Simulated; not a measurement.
# Pair distribution of 50SiO₂–43CaO–7P₂O₅ (mol %) glass

A 50SiO₂–43CaO–7P₂O₅ (mol %) glass at 2.74 g/cm³. 85 atoms were melted at 4000 K with the pair potential of Pedone and co-workers (2006) and cooled to 300 K at 30 K/ps. After that the atoms were relaxed with PBE in the fixed cell. g(r) compares the number of pairs at each distance with that of a uniform spread of atoms, here smoothed by 0.05 Å. Other pairs aren't drawn.

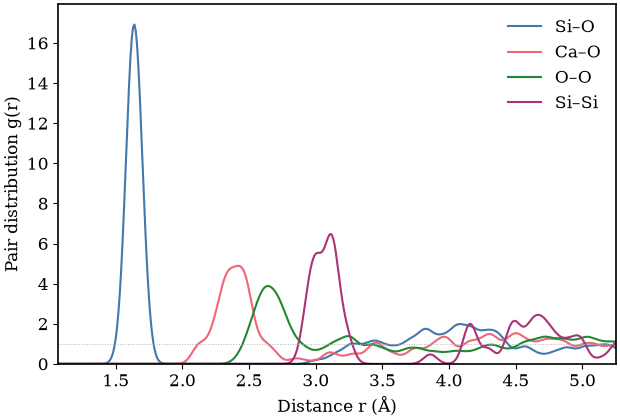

The Si–O bonds average 1.64 Å, with a spread of 0.03 Å, and no Si–O pair lies between 1.73 and 2.98 Å, so neighbours can be counted without a choice of cutoff: every Si atom has four. g(r) of Ca–O peaks at 2.4 Å. Counted to 2.9 Å, a Ca atom has 5.7 O neighbours on average, and 0.1 Å less or more makes that 5.5 or 5.8. The curves end at 5.3 Å, half the width of the periodic box.

Values given without a source come from calculations.

The run (relaxation of atoms, PBE, Ca13Si15P4O53, 85 atoms, k-mesh 1×1×1, cutoff 420 eV) took 3.5 min on 4 threads of Arm Neoverse V1, shared host.
